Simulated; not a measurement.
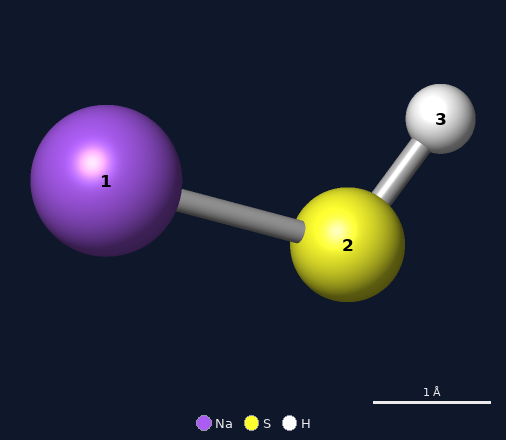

Figure made from data computed with an electronic-structure code.

Numbered structure. Geometry: atoms displaced at random (about 0.07 Å) from a stationary point of GFN2-xTB.

Estimate the angles Na1–S2–H3.

| angle | degrees |
| --- | --- |
| Na1–S2–H3 | 112.4 |

Cost: the CCSD(T)/def2-TZVPP run behind this (3 atoms in its input) needed 3.7 s (wall time) on 4 threads (processor not recorded). The program was a development build.
